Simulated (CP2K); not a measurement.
# CH4Si (SMILES C[SiH]): PBE0/TZV2P-MOLOPT-PBE0-GTH (core potential)

What is the vertical singlet–triplet gap of CH4Si at PBE0/TZV2P-MOLOPT-PBE0-GTH (core potential)? 

The calculation is run with CP2K 2026.2.

5 further runs of the same task are left out: 1 that didn't finish, 4 set aside as unsound or not needed.

## (1) The molecule

CH4Si has 6 atoms, charge 0, and is taken as a singlet. As SMILES, `C[SiH]`. Geometry: relaxed at PBE0-D4/def2-TZVP.

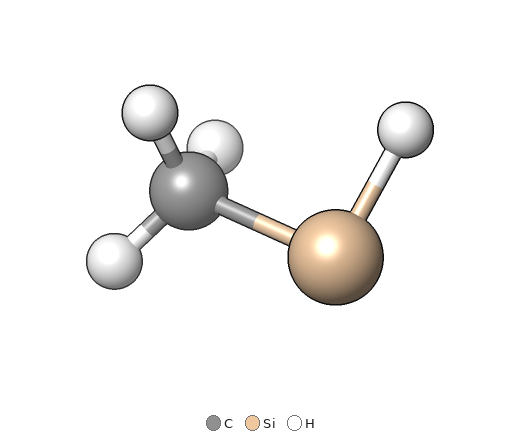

The structure, seen from a chosen angle (carbon grey, silicon light orange, hydrogen white).

## (2) A single-point energy at PBE0/TZV2P-MOLOPT-PBE0-GTH (core potential)

Contents of qs.inp:

```
&GLOBAL
 PROJECT qs
 RUN_TYPE ENERGY
 PRINT_LEVEL MEDIUM
&END

&FORCE_EVAL
 METHOD Quickstep
 &DFT
  BASIS_SET_FILE_NAME BASIS_MOLOPT_UZH
  BASIS_SET_FILE_NAME BASIS_ADMM_UZH
  POTENTIAL_FILE_NAME POTENTIAL_UZH
  CHARGE 0
  MULTIPLICITY 1
  ! Quickstep
  &QS
   METHOD GPW
   EPS_DEFAULT 1.0E-10
  &END
  ! real-space grids
  &MGRID
   CUTOFF 400
   REL_CUTOFF 50
   NGRIDS 4
  &END
  &POISSON
   PERIODIC NONE
   POISSON_SOLVER MULTIPOLE
  &END
  ! SCF settings
  &SCF
   SCF_GUESS ATOMIC
   EPS_SCF 1.0E-06
   MAX_SCF 40
   &OT ON
    MINIMIZER DIIS
    PRECONDITIONER FULL_ALL
   &END
   &OUTER_SCF
    EPS_SCF 1.0E-06
    MAX_SCF 8
   &END
  &END
  ! functional
  &XC
   &XC_FUNCTIONAL
    &PBE
     SCALE_X 0.75
     SCALE_C 1.0
    &END
   &END
   ! exact exchange
   &HF
    FRACTION 0.25
    &SCREENING
     EPS_SCHWARZ 1.0E-09
     SCREEN_ON_INITIAL_P F
    &END
    &INTERACTION_POTENTIAL
     POTENTIAL_TYPE COULOMB
    &END
    &MEMORY
     MAX_MEMORY 1050
    &END
   &END
  &END
  &AUXILIARY_DENSITY_MATRIX_METHOD
   ADMM_TYPE ADMMS
   EXCH_CORRECTION_FUNC PBEX
  &END
  &PRINT
   &MOMENTS
    PERIODIC F
    REFERENCE COM
    MAX_MOMENT 1
   &END
   &MO_CUBES
    NLUMO 1
    NHOMO -1
    WRITE_CUBE F
   &END
   &HIRSHFELD OFF
   &END
  &END
 &END
 ! atoms, cell and kinds
 &SUBSYS
  &CELL
   ABC [angstrom] 9.1 9.9 9.5
   PERIODIC NONE
  &END
  &COORD
   SCALED T
   C    0.50289011   0.45371717   0.45506316
   Si   0.61396703   0.51187879   0.61217895
   H    0.38603297   0.44926263   0.48328421
   H    0.53679121   0.35577778   0.41372632
   H    0.51052747   0.52927273   0.37080000
   H    0.52879121   0.64422222   0.62920000
  &END
  &KIND C
   BASIS_SET ORB TZV2P-MOLOPT-PBE0-GTH-q4
   BASIS_SET AUX_FIT admm-tzp-q4
   POTENTIAL GTH-PBE0-q4
  &END
  &KIND Si
   BASIS_SET ORB TZV2P-MOLOPT-PBE0-GTH-q4
   BASIS_SET AUX_FIT admm-tzp-q4
   POTENTIAL GTH-PBE0-q4
  &END
  &KIND H
   BASIS_SET ORB TZV2P-MOLOPT-PBE0-GTH-q1
   BASIS_SET AUX_FIT admm-tzp-q1
   POTENTIAL GTH-PBE0-q1
  &END
 &END
&END
```

Run with:

```console
OMP_NUM_THREADS=1 cp2k.psmp -i qs.inp -o qs.out
```

Output:

```text
CP2K| version string:                                       CP2K version 2026.2
[...]
 GLOBAL| Method name                                                        CP2K
[...]
 GLOBAL| Run type                                                         ENERGY
[...]
 DFT| Spin restricted Kohn-Sham (RKS) calculation                            RKS
 DFT| Multiplicity                                                             1
[...]
 DFT| Charge                                                                   0
[...]
 FUNCTIONAL| PBE:
 QS| Method:                                                                 GPW
[...]
 QS| Density cutoff [a.u.]:                                                200.0
[...]
 QS| Relative density cutoff [a.u.]:                                        25.0
[...]
                             - Atoms:                                          6
[...]
                             - Spherical basis functions:                    114
[...]
 Number of electrons:                                                         12
[...]
     1 OT DIIS     0.15E+00    2.6     0.15442752       -10.2802229250 -1.03E+01
[...]
     2 OT DIIS     0.15E+00    1.9     0.00000061       -11.9193475861 -1.18E-10
  *** SCF run converged in     2 steps ***
[...]
  Overlap energy of the core charge distribution:               0.00000092857800
  Self energy of the core charge distribution:                -29.01720836936864
  Core Hamiltonian energy:                                      8.23765127352297
  Hartree energy:                                              13.15529897210987
  Exchange-correlation energy:                                 -3.30899437090131
  Hartree-Fock Exchange energy:                                -0.98609602000178
  Total energy:                                               -11.91934758606088
[...]
                     Mulliken Population Analysis
 #  Atom  Element  Kind  Atomic population                           Net charge
       1     C        1          4.331320                             -0.331320
       2     Si       2          3.793810                              0.206190
       3     H        3          0.923892                              0.076108
       4     H        3          0.935420                              0.064580
       5     H        3          0.925059                              0.074941
       6     H        3          1.090499                             -0.090499
 # Total charge                             12.000000                  0.000000
[...]
  Dipole moment [Debye]
    X= -0.8626207E+00 Y= -0.1143020E+00 Z= -0.9713014E+00  Total=      1.3040728
[...]
 WARNING : did not converge in ot_eigensolver
 number of iterations          299  exceeded maximum
 current gradient / target gradient   1.7399634060238900E-004  /    1.0000000000000001E-005
[...]
 HOMO - LUMO gap [eV] :    3.807348
 ENERGY| Total FORCE_EVAL ( QS ) energy [hartree]            -11.919347586060882
[...]
```

Run time: 85 s. Hardware: 1 thread of AMD EPYC 9R45 (Zen 5), shared host; peak memory 0.9 GiB.

## (3) The triplet

Contents of molecule.xyz:

```xyz
6

C     -0.093500    -0.366000    -0.370300
Si     0.917300     0.209800     1.122300
H     -1.156900    -0.410100    -0.102200
H      0.215000    -1.335600    -0.763000
H     -0.024000     0.382000    -1.170800
H      0.142200     1.520000     1.284000
```

Contents of gas.inp:

```
&FORCE_EVAL
    METHOD Quickstep
    &DFT
        BASIS_SET_FILE_NAME BASIS_MOLOPT_UZH
        BASIS_SET_FILE_NAME BASIS_ADMM_UZH
        POTENTIAL_FILE_NAME POTENTIAL_UZH
        CHARGE 0
        MULTIPLICITY 3
        UKS T
        &QS
            METHOD GPW
            EPS_DEFAULT 1.0E-10
        &END QS
        &MGRID
            CUTOFF 400
            REL_CUTOFF 50
            NGRIDS 4
        &END MGRID
        &POISSON
            PERIODIC NONE
            POISSON_SOLVER MULTIPOLE
        &END POISSON
        &SCF
            SCF_GUESS ATOMIC
            EPS_SCF 1.0E-06
            MAX_SCF 60
            ADDED_MOS 3
            &DIAGONALIZATION
                ALGORITHM STANDARD
            &END DIAGONALIZATION
            &MIXING
                METHOD DIRECT_P_MIXING
                ALPHA 0.4
            &END MIXING
        &END SCF
        &XC
            &XC_FUNCTIONAL
                &PBE
                    SCALE_X 0.75
                    SCALE_C 1.0
                &END PBE
            &END XC_FUNCTIONAL
            &HF
                FRACTION 0.25
                &SCREENING
                    EPS_SCHWARZ 1.0E-09
                    SCREEN_ON_INITIAL_P F
                &END SCREENING
                &INTERACTION_POTENTIAL
                    POTENTIAL_TYPE COULOMB
                &END INTERACTION_POTENTIAL
                &MEMORY
                    MAX_MEMORY 1050
                &END MEMORY
            &END HF
        &END XC
        &AUXILIARY_DENSITY_MATRIX_METHOD
            ADMM_TYPE ADMMS
            EXCH_CORRECTION_FUNC PBEX
        &END AUXILIARY_DENSITY_MATRIX_METHOD
        &PRINT
            &MOMENTS
                PERIODIC F
                REFERENCE COM
                MAX_MOMENT 1
            &END MOMENTS
            &MO ON
                ENERGIES T
                OCCUPATION_NUMBERS T
                NDIGITS 6
                &EACH
                    QS_SCF 0
                &END EACH
                ADD_LAST NUMERIC
            &END MO
            &HIRSHFELD OFF
            &END HIRSHFELD
        &END PRINT
    &END DFT
    &SUBSYS
        &CELL
            ABC [angstrom] 9.1 9.9 9.5
            PERIODIC NONE
        &END CELL
        &TOPOLOGY
            COORD_FILE_NAME molecule.xyz
            COORD_FILE_FORMAT XYZ
            &CENTER_COORDINATES
            &END CENTER_COORDINATES
        &END TOPOLOGY
        &KIND C
            BASIS_SET ORB TZV2P-MOLOPT-PBE0-GTH-q4
            BASIS_SET AUX_FIT admm-tzp-q4
            POTENTIAL GTH-PBE0-q4
        &END KIND
        &KIND Si
            BASIS_SET ORB TZV2P-MOLOPT-PBE0-GTH-q4
            BASIS_SET AUX_FIT admm-tzp-q4
            POTENTIAL GTH-PBE0-q4
        &END KIND
        &KIND H
            BASIS_SET ORB TZV2P-MOLOPT-PBE0-GTH-q1
            BASIS_SET AUX_FIT admm-tzp-q1
            POTENTIAL GTH-PBE0-q1
        &END KIND
    &END SUBSYS
&END FORCE_EVAL

&GLOBAL
    PROJECT gas
    RUN_TYPE ENERGY
    PRINT_LEVEL MEDIUM
&END GLOBAL
```

Run with:

```console
OMP_NUM_THREADS=1 cp2k.psmp -i gas.inp -o gas.out
```

Output, shortened:

```text
CP2K| version string:                                       CP2K version 2026.2
[...]
 GLOBAL| Method name                                                        CP2K
[...]
 GLOBAL| Run type                                                         ENERGY
[...]
 DFT| Spin unrestricted (spin-polarized) Kohn-Sham calculation               UKS
 DFT| Multiplicity                                                             3
[...]
 DFT| Charge                                                                   0
[...]
 FUNCTIONAL| PBE:
 QS| Method:                                                                 GPW
[...]
 QS| Density cutoff [a.u.]:                                                200.0
[...]
 QS| Relative density cutoff [a.u.]:                                        25.0
[...]
                             - Atoms:                                          6
[...]
                             - Spherical basis functions:                    114
[...]
 Number of electrons:                                                          7
[...]
     1 P_Mix/Diag. 0.40E+00    6.4     1.88596211       -10.1000971357 -1.01E+01
[...]
    19 DIIS/Diag.  0.23E-06    5.7     0.00000059       -11.8799778841 -2.39E-12
  *** SCF run converged in    19 steps ***
[...]
  Overlap energy of the core charge distribution:               0.00000092857770
  Self energy of the core charge distribution:                -29.01720836936864
  Core Hamiltonian energy:                                      8.25625236329322
  Hartree energy:                                              13.19154302915660
  Exchange-correlation energy:                                 -3.31684442149434
  Hartree-Fock Exchange energy:                                -0.99372141423300
  Total energy:                                               -11.87997788406845
[...]
  Ideal and single determinant S**2 :                    2.000000       2.003548
[...]
                     Mulliken Population Analysis
 #  Atom  Element  Kind  Atomic population (alpha,beta) Net charge  Spin moment
       1     C        1         2.192794     2.126851    -0.319645     0.065942
[...]
  Dipole moment [Debye]
    X= -0.1650398E+00 Y= -0.5564527E+00 Z= -0.5798063E+00  Total=      0.8203981
 ENERGY| Total FORCE_EVAL ( QS ) energy [hartree]            -11.879977884068449
[...]
```

It took 1.9 min on 1 thread of AMD EPYC 9R45 (Zen 5), shared host; peak memory 1.2 GiB.

## (4) Results

Level: PBE0/TZV2P-MOLOPT-PBE0-GTH (core potential).

| quantity | value |
| --- | --- |
| singlet: total energy | -11.91935 Eh |
| singlet: dipole moment | 1.30 D |
| singlet: HOMO energy | -6.28 eV |
| singlet: LUMO energy | -2.48 eV |
| singlet: HOMO–LUMO gap | 3.81 eV |
| triplet: total energy | -11.87998 Eh |
| triplet: dipole moment | 0.82 D |
| triplet: HOMO energy (highest over α and β) | -5.15 eV |
| triplet: LUMO energy (lowest over α and β) | -3.33 eV |
| triplet: ⟨S²⟩ | 2.004 |
| vertical energy of the triplet above the singlet | 1.071 eV |

In words: At this shape the triplet lies 1.07 eV (25 kcal/mol) above the singlet.
